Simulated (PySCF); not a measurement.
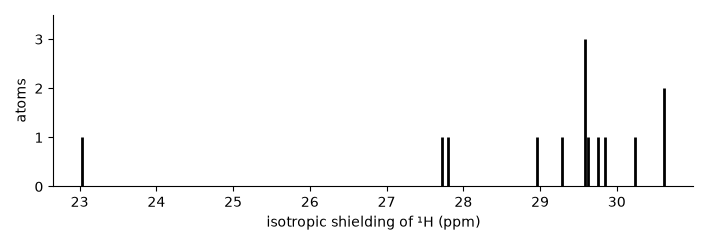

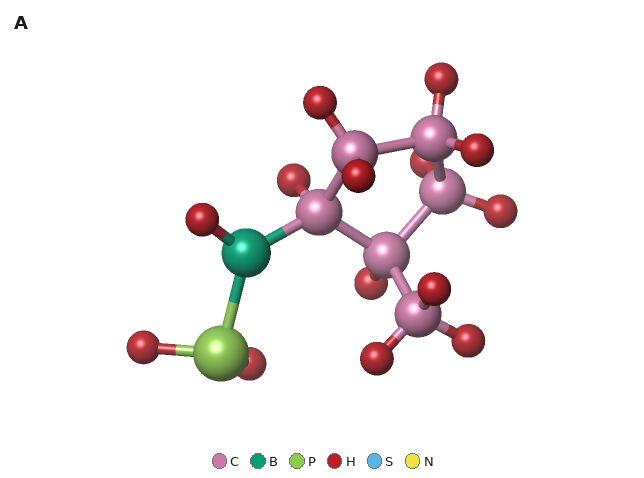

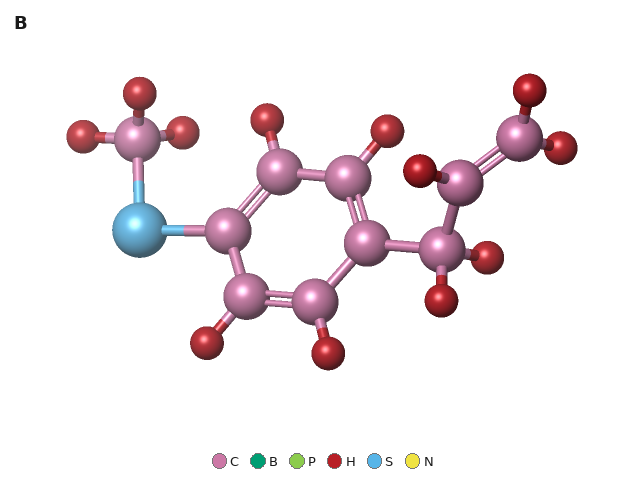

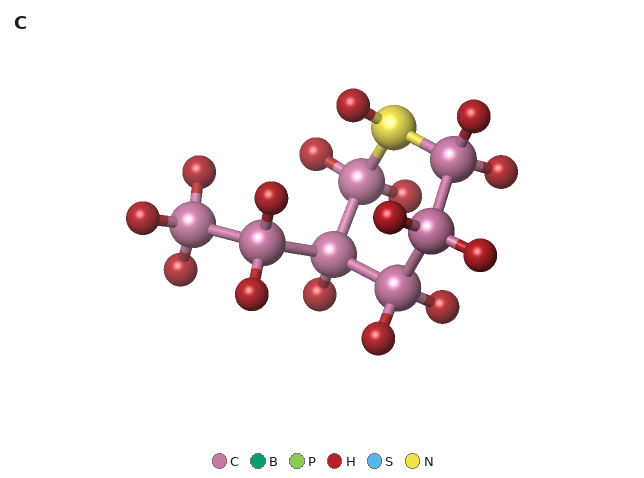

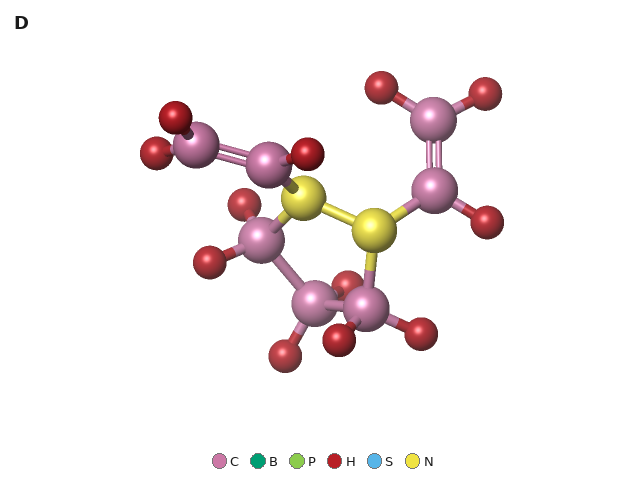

The sticks are computed shieldings of one of the molecules, for one fixed geometry (PBE0-D3(BJ)/def2-SVP) with near-equal lines merged to their mean. Low shielding means a high chemical shift. Method: GIAO PBE0/pcSseg-1 NMR shielding, non-relativistic, IEF-PCM methanol (PySCF 2.14.0).

Match the spectrum to a structure.

A, `C[C@@H]1CCC[C@@H]1BP`. Its 14 H atoms give lines at 23.03, 27.72, 27.81, 28.96, 29.29, 29.58 (3 atoms), 29.63, 29.76, 29.85, 30.24, 30.62 (2 atoms) ppm.

Cost: 4 timed runs behind this (PBE0/pcSseg-1 NMR shielding; inputs of 21 to 23 atoms) needed 28 to 37 s of wall time each, on one thread of various AMD EPYC and Intel Xeon processors. The hosts were shared with other jobs, which can slow a run.
